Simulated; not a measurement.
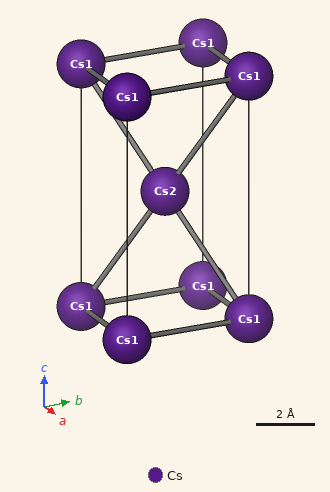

**Figure 1.** The structure (ball-and-stick view of the cell of the calculation, seen slightly off an axis; atoms are numbered from 1 in the order of the input). An atom can appear more than once, as a periodic image. Near neighbours in the periodic cell (some may lie outside the picture): Cs has 8 Cs at 5.33 Å.

## Single-point calculation of Cs

- system: Cs (Im-3m, 2 atoms in the cell)
- method: DFT, PBE, PAW with the program's default frozen-core files, scalar-relativistic, no spin polarisation

It belongs to a series of runs on one base structure; here: bulk in the slab's orientation, PAW files. Figures and captions count atoms from 1; the log counts them from 0 in places.

Input:
```yaml
crystal:
  lattice:
    - [-3.0771560441, 3.0771560441, 3.0771560441]
    - [3.0771560441, -3.0771560441, 3.0771560441]
    - [6.1543120882, 6.1543120882, 0.0]
  atoms:
    - { symbol: Cs, position: [0.0, 0.0, 0.0] }
    - { symbol: Cs, position: [0.5, 0.5, 0.5] }
kpoints:
  mp_grid: { grid: [7, 7, 5] }
scf:
  occupations: { method: fermi_dirac, width: 0.08 }
hamiltonian:
  xc: pbe
  pseudopotentials: { kind: paw }
output:
  forces: true
  stress: true
  eigenvalues: true
```

Run as:
```bash
dft run input.yaml --threads 1 --pin off --max-ram 3584MiB --backend cpu --events-out ev --progress --plain --runs-dir out
```

What the program printed:
```
Engine: dft, x86_64-unknown-linux-gnu
Pseudopotentials: kind: paw
Pseudopotential: Cs, paw, valence charge 9, recommended cutoff 420 eV (normal), Cs.paw
Functional definition: PBE
  parameter kappa = 0.804
  parameter beta = 0.06672455060314922
  exchange = pbe_x(kappa = kappa, mu = beta*pi^2/3)
  correlation = pbe_c(beta = beta)
Crystal: 2 atoms, lattice volume = 233.098 Å³
Basis set: ecut = 420 eV, 4513 PW (Γ), exchange–correlation on 72×72×120 points (8 copies of the dense FFT grid, shifted against one another)
Bands: 13, of which v1, the nominal top of the filled ones, is band 9 counted from 1 (8 counted from 0)
Symmetry: 16 space group operations
Space group: Im-3m (ITA 229), of the structure as read, at distance tolerance 6.2e-5 Å
k-points: 48 of 245
Non-local potential: Cs, projectors of the file, l = 0: 3, l = 1: 2, l = 2: 2, l = 3: 2
PAW form: soft (Blöchl's): semilocal exchange-correlation on the pseudo side does not see the compensation charge
PAW one-centre angular grid: Cs, 194 points (default); XC on 64 Gauss nodes
Initial density: superposition of atomic densities (neutral atoms: chi_scale 0, normalization atom), corrected by the library's trained network
Initial wavefunctions: pseudopotential atomic-orbital guess
Functional: x = pbe(κ = 0.804, μ = 0.2195149727645171), c = pbe(β = 0.06672455060314922)
SCF iter   1: F=—  HF=-11341.556914 eV  |F-HF|=—  |Δ(HF+E_count)|=         —  Δρ=2.64e-4  dr2=1.06e-4  ethr=1.77e-3  ⟨swp⟩=6.4  Hψ=4115  notcnv=0
preconditioner: auto → Kerker (q_TF=auto, 1.780 Å⁻¹)  [metal: Δε(μ)=0.012 eV  Ē_g=1.656 eV  σ=0.080 eV  W_gap=0.04  n_scr=22 (ndim 8)  ℏωp=3.4 eV  f_vac=0.000  D(μ)=2.36/eV (n_scr^D=6)]
SCF iter   2: F=—  HF=-11341.557164 eV  |F-HF|=—  |Δ(HF+E_count)|=   2.50e-4  Δρ=1.50e-4  dr2=6.89e-5  ethr=5.91e-7  ⟨swp⟩=3.8  Hψ=1969  notcnv=0
SCF iter   3: F=—  HF=-11341.557241 eV  |F-HF|=—  |Δ(HF+E_count)|=   7.74e-5  Δρ=4.77e-5  dr2=9.54e-6  ethr=3.83e-7  ⟨swp⟩=2.2  Hψ=1079  notcnv=0
SCF iter   4: F=—  HF=-11341.557241 eV  |F-HF|=—  |Δ(HF+E_count)|=   4.10e-7  Δρ=1.29e-5  dr2=1.31e-6  ethr=5.30e-8  ⟨swp⟩=1.8  Hψ=680  notcnv=0
SCF iter   5: F=—  HF=-11341.557242 eV  |F-HF|=—  |Δ(HF+E_count)|=   6.12e-7  Δρ=7.25e-6  dr2=1.45e-7  ethr=7.28e-9  ⟨swp⟩=2.8  Hψ=1082  notcnv=0
SCF iter   6: F=-11341.557242 eV  HF=-11341.557242 eV  |F-HF|=4.14e-9  |Δ(HF+E_count)|=   1.18e-7  Δρ=1.78e-6  dr2=5.63e-9  ethr=5.56e-10  ⟨swp⟩=6.6  Hψ=3175  notcnv=0
SCF 1 converged in 6 iterations: F = -11341.557242 eV  dr2 = 5.63e-9
  greatest PAW one-centre occupation: 0.930 electrons in one spin orbital (limit 2), on the Cs atom at site 1 (counted from 0), in its partial waves of l = 0
SCF converged after 6 iterations
Free energy (F): -11341.557242 eV
Harris-Foulkes:  -11341.557242 eV  (|F-HF|=4.14e-9)
Internal energy: -11341.507215 eV  (E = F + TS)
E sigma→0 (E₀):  -11341.532228 eV
Entropy (-TS):   -0.050027 eV (-25.013 meV/atom)
Fermi energy:    2.169107 eV
--- Per-component energies (eV) ---
  E_band       = -185.432494
  E_kinetic    = 281.441831
  E_local      = -792.247544  (includes V_loc(G=0)·N_el)
  E_nonlocal   = 60.429705
  E_hartree    = 277.800867
  E_xc         = -345.706140
  E_vxc        = -249.020065  (∫ρ·V_xc dr)
  E_paw        = -10133.514825  (= ΣΔE_a)
  E_vpaw       = -41.637472  (= ΣTr[D̂ρ^β])
  E_aug_tail   = -0.000003  (compensation charges beyond the density's cutoff)
  E_ewald      = -689.711105
  E_smearing   = -0.050027  (= −TS)
  E_closure    = -0.000000  (closes the sum)
  Σ components = -11341.557242   (vs F -11341.557242, Δ=0.00e0)
--- Forces (eV/Å), atoms counted from 1 ---
  atom   1  Cs     0.00000000     0.00000000    -0.00000000
  atom   2  Cs     0.00000000     0.00000000     0.00000000
  max |Σ_I F_I| component: 3.45e-30 eV/Å
--- Stress (GPa, compression-positive) ---
        0.003335       0.001887       0.000000
        0.001887       0.003335       0.000000
        0.000000       0.000000       0.000737
  P = ⅓ Tr σ = 0.0025 GPa (0.025 kbar)
--- Band table (eV; the first three rows and the last of 48) ---
  k-point 0: bands = ["-21.6893", "-21.6830", "-8.5675", "-8.4799", "-8.4367", "-8.4365", "-8.4365", "-8.4362", "0.5078", "2.2137", "3.0296", "3.8172", "4.6557"]
  k-point 1: bands = ["-21.6887", "-21.6836", "-8.5554", "-8.4758", "-8.4495", "-8.4405", "-8.4367", "-8.4365", "0.6168", "1.9140", "3.2522", "3.8746", "4.5372"]
  k-point 2: bands = ["-21.6871", "-21.6852", "-8.5234", "-8.4830", "-8.4649", "-8.4514", "-8.4366", "-8.4366", "0.9286", "1.3949", "3.6602", "4.0395", "4.1418"]
  k-point 47: bands = ["-21.6816", "-21.6801", "-8.5493", "-8.5386", "-8.5104", "-8.4992", "-8.4951", "-8.4700", "2.3977", "2.6572", "3.0622", "3.1232", "4.1821"]
```

Summary:

```json
{"quantity": "outcome", "value": "converged"}
{"quantity": "space group (tolerance 0.01 Å)", "value": "Im-3m (229)"}
{"quantity": "electrons treated", "value": "18"}
{"quantity": "free energy", "value": "−11341.5572 eV"}
{"quantity": "Fermi energy", "value": "2.169 eV"}
{"quantity": "pressure", "value": "0.00 GPa"}
{"quantity": "largest force (length of the vector)", "value": "under 0.001 eV/Å"}
{"quantity": "hardware", "value": "1 thread of Intel Xeon (Sapphire Rapids), 64 GiB of memory available, shared host"}
{"quantity": "wall time", "value": "8.2 s"}
{"quantity": "peak memory", "value": "0.52 GiB"}
```
